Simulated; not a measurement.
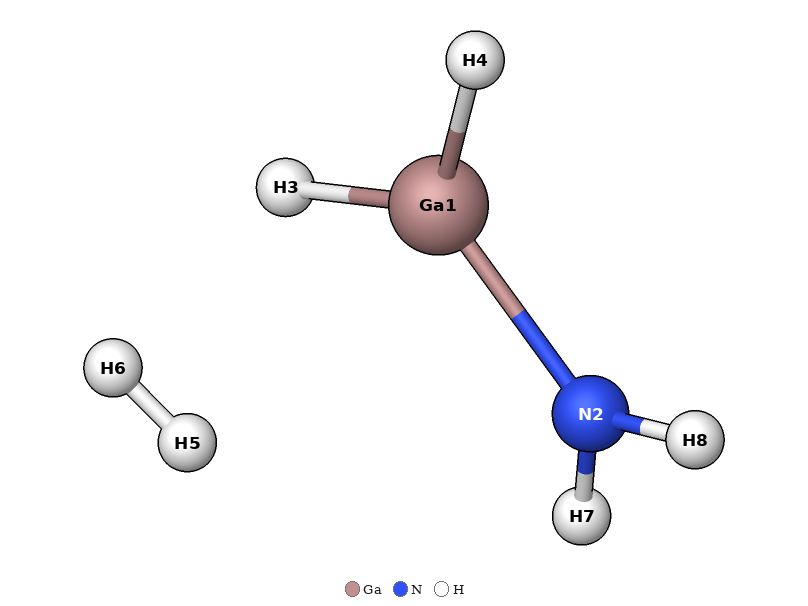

Harmonic vibrations computed with RKS PBE0-D4/def2-TZVP at a stationary point of the same level.

Question: Minimum or transition state?

Answer: A minimum: no imaginary frequency, and the lowest mode lies at 52 cm⁻¹.

Question: List the wavenumbers.

Answer: 18 modes: 52, 117, 118, 148, 295, 304, 435, 535, 620, 693, 747, 767, 1564, 1999, 2000, 3617, 3723, 4382 cm⁻¹.

The PBE0-D4/def2-TZVP vibrational analysis behind this (8 atoms in its input) took 77 s on 2 threads of Intel Xeon Platinum 8375C. The host was shared, and the program was a development build.
